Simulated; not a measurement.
# A vibronic line shape, S = 18.7

A model of a colour centre with displaced harmonic modes; the modes are chosen for illustration and stand for no material. The left panel shows one vibration and how strongly an electronic transition excites it, the right one the spectrum that follows, at 150 K and 600 K. The transition without any vibration lies at 4.951 eV (dashed).

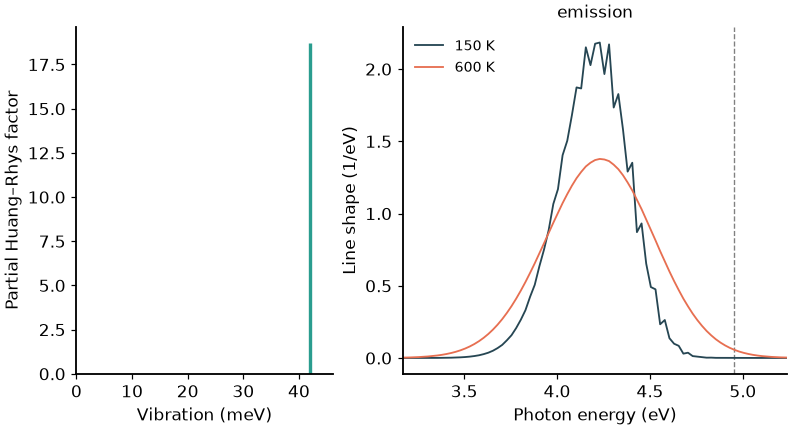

The Huang–Rhys factor is 18.70, the mean number of quanta that the transition leaves behind at low temperature, and the relaxation energy 0.78 eV. At absolute zero the zero-phonon line has a share exp(−18.70) = 7.6 × 10⁻⁹ of the line shape, before the factor of the photon energy that emission and absorption add, so the spectrum is all sideband. From 150 K to 600 K the emission's width at half height goes from 400 to 650 meV.

Values given without a source come from calculations.

Measured cost: 0.68 s on 1 thread of Arm Neoverse N1, shared host (sum-sidebands (post-processing)).
